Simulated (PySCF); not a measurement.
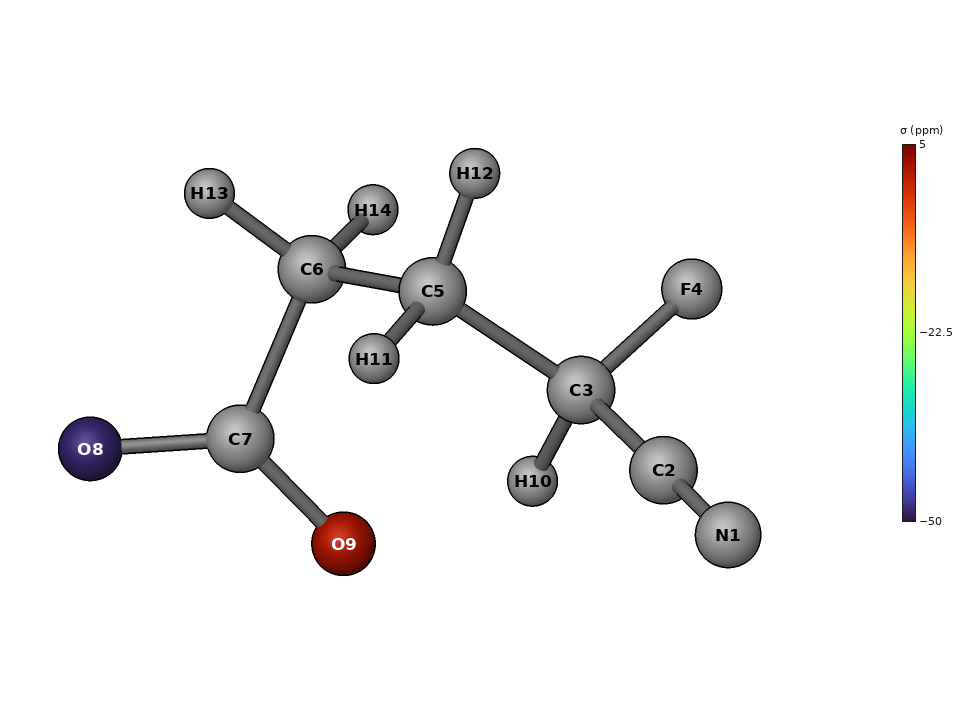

Atoms are coloured by their isotropic NMR shieldings (O only, the others grey). State: charge −1, singlet. Geometry: an end point of a reaction path computed with GFN2-xTB. Properties computed with GIAO PBE0/pcSseg-1 NMR shielding, non-relativistic, gas phase (PySCF 2.14.0).

List the isotropic NMR shieldings of the O atoms.

```csv
atom,σ (ppm)
O8,−48.4
O9,1.7
```

The PBE0/pcSseg-1 NMR shielding run behind this (14 atoms in its input) needed 27 s of wall time on one thread of Arm Neoverse V1, with a peak memory of 0.82 GiB. The host was shared with other jobs, which can slow a run.
